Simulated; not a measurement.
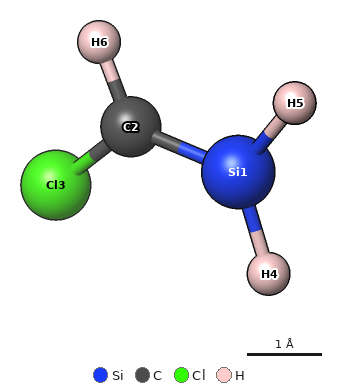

Starting structure of CH₃ClSi. The picture is a ball-and-stick view, seen at a tilt.

Method: RHF/cc-pVDZ.

Input file:
```yaml
crystal:
  periodic: [false, false, false]
  atoms:
    - {symbol: Si, position_ang: [-0.631052, 0.093551, -0.816803]}
    - {symbol: C, position_ang: [0.529488, -0.009605, 0.525139]}
    - {symbol: Cl, position_ang: [0.800462, -1.324249, 1.629739]}
    - {symbol: H, position_ang: [-1.444661, -1.082442, -1.145717]}
    - {symbol: H, position_ang: [-0.729545, 1.404302, -1.586088]}
    - {symbol: H, position_ang: [1.230844, 0.907948, 0.960470]}
basis:
  gaussian: {orbitals: cc-pVDZ}
hamiltonian: {xc: hf}
relax: {f_tol: 0.05, max_steps: 80, max_displacement: 0.2}
```

Launched with:
```bash
dft run in.yaml --threads 2 --pin off --events-out ev --progress --plain --max-ram 3481MiB
```

Where does the relaxation end?

The largest move after the best rigid fit is that of H6, 0.14 Å. Largest moves by element: H 0.14 Å, Si 0.09 Å, C 0.07 Å, Cl 0.06 Å. Among the contacts that change: C2–H6 1.234 → 1.081 Å, Si1–C2 1.777 → 1.707 Å, Si1–H5 1.523 → 1.473 Å, C2–Cl3 1.738 → 1.749 Å. Bond angles that change, for instance: Cl3–C2–H6 104.4° → 112.5°, H4–Si1–H5 122.7° → 117.0°, Si1–C2–Cl3 128.7° → 124.4°. After 6 geometry steps the energy has fallen by 0.544 eV. Largest force component: 3.3 eV/Å at the start, 0.0045 eV/Å at the end. Cost: 33 s on 2 threads of Intel Xeon @ 2.50GHz (shared host).

Step by step:

```csv
step,"E − E(0), eV","largest force component, eV/Å"
0,0.0000,3.2806
1,-0.4460,0.8997
2,-0.4933,0.8482
3,-0.5278,0.5006
4,-0.5386,0.1881
5,-0.5439,0.0699
6,-0.5441,0.0045
```

Final geometry:

```xyz
6

Si   -0.5711    0.1040   -0.7460
C     0.5248    0.0488    0.5611
Cl    0.7760   -1.3491    1.5820
H    -1.4147   -1.0371   -1.1359
H    -0.7043    1.3359   -1.5425
H     1.1449    0.8870    0.8480
```

After the run, drawn alike:

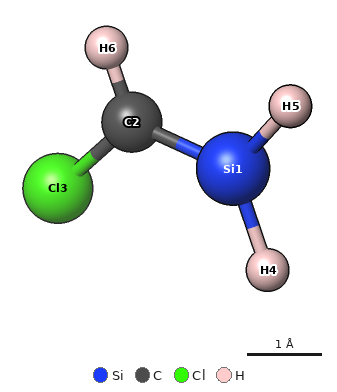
